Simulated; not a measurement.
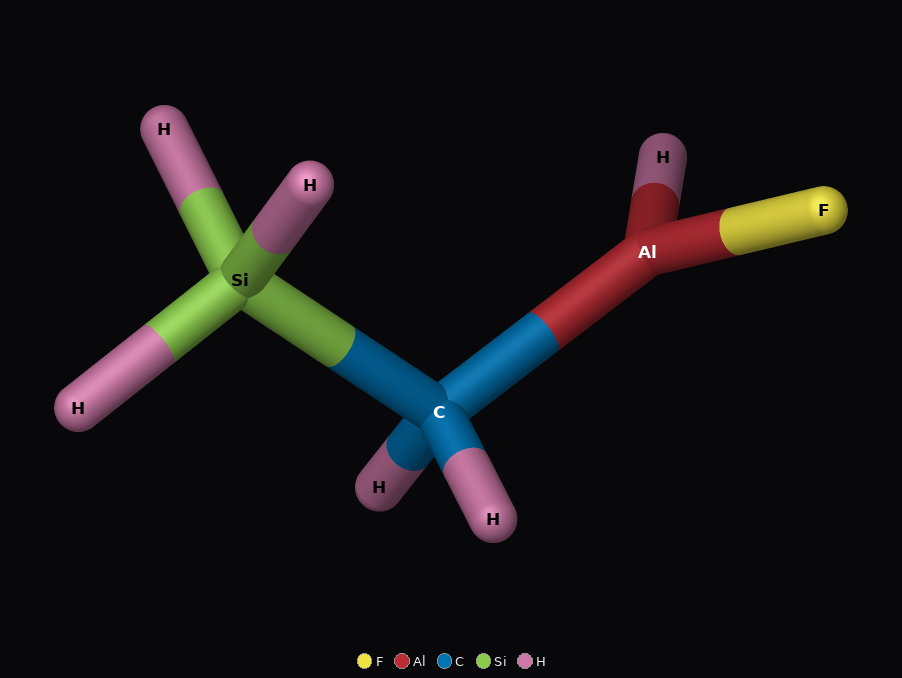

The picture shows the input geometry.

The calculation was set up as follows.

```yaml
crystal:
  periodic: [false, false, false]
  atoms:
    - {symbol: F, position_ang: [-1.134892, 0.207037, 2.647800]}
    - {symbol: Al, position_ang: [-1.417368, 0.304912, 1.023056]}
    - {symbol: C, position_ang: [0.066272, 0.764015, -0.131133]}
    - {symbol: Si, position_ang: [1.056446, -0.697845, -0.742725]}
    - {symbol: H, position_ang: [-2.888539, 0.006441, 0.540259]}
    - {symbol: H, position_ang: [-0.322877, 1.297649, -1.006316]}
    - {symbol: H, position_ang: [0.746252, 1.437155, 0.402681]}
    - {symbol: H, position_ang: [0.163580, -1.662234, -1.445376]}
    - {symbol: H, position_ang: [1.681732, -1.412163, 0.403279]}
    - {symbol: H, position_ang: [2.132494, -0.296167, -1.688624]}
basis:
  gaussian: {orbitals: def2-SVP}
hamiltonian: {xc: {name: PBE}, dispersion: d4}
md: {timestep: 1 fs, n_steps: 20, ensemble: nvt_nose_hoover, temperature: 500, initial_velocities: maxwell_boltzmann, seed: 58}
```

Command:

```sh
dft run in.yaml --threads 2 --pin off --events-out ev --progress --plain --max-ram 4352MiB
```

Output (its end):

```
mean field -18308.09451015 eV, -672.8100635758 hartree, gradient 1.8e-5 eV, S^2 0.000000; 1 other end points of the search recorded, 0 dependent functions left out
the calculation of the forces begins
reference -18308.09455437 eV, -672.8100652010 hartree; 24, 24 occupied and 70, 70 virtual orbitals, 1043 factors
md step    20: t =    20.00 fs  T =   301.0 K  F+E_penalty+E_count = -18308.27845273 eV  E_kin = 0.311214 eV  conserved = -18307.97184159 eV  (26 SCF iters, 3 dispersion substeps)
Total energy: -18308.27849696 eV, -672.8168249662 hartree
Atom 0 at    -1.070128     0.188313     2.684010 Å, force    -0.375044     0.056851    -0.951982 eV/Å
Atom 1 at    -1.500786     0.323594     1.019374 Å, force     2.036111     0.327534     0.910391 eV/Å
Atom 2 at     0.041735     0.812792    -0.158389 Å, force     0.084053    -0.342933    -0.589427 eV/Å
Atom 3 at     1.099748    -0.723575    -0.743035 Å, force    -0.066978     0.722903    -1.242040 eV/Å
Atom 4 at    -2.949472     0.070689     0.647700 Å, force    -1.044379    -0.195946    -0.272821 eV/Å
Atom 5 at    -0.305671     1.236803    -1.149654 Å, force     0.032799    -0.068278     0.585995 eV/Å
Atom 6 at     0.696818     1.591810     0.329197 Å, force    -0.261938    -0.478926    -0.144721 eV/Å
Atom 7 at     0.239242    -1.599772    -1.715282 Å, force     0.420147     0.543837     0.522316 eV/Å
Atom 8 at     1.496316    -1.599956     0.359926 Å, force     0.184955    -0.407574     0.647218 eV/Å
Atom 9 at     2.433521    -0.340371    -1.516477 Å, force    -1.009726    -0.157467     0.535072 eV/Å
Dipole moment:    -0.093948     0.192059    -0.294662 e Å
```

The calculation finished and met its thresholds.

The run behind this (10 atoms in its input) took 32 s (wall time) on 2 threads of Arm Neoverse V1. The host was shared with other jobs. The program was a development build.
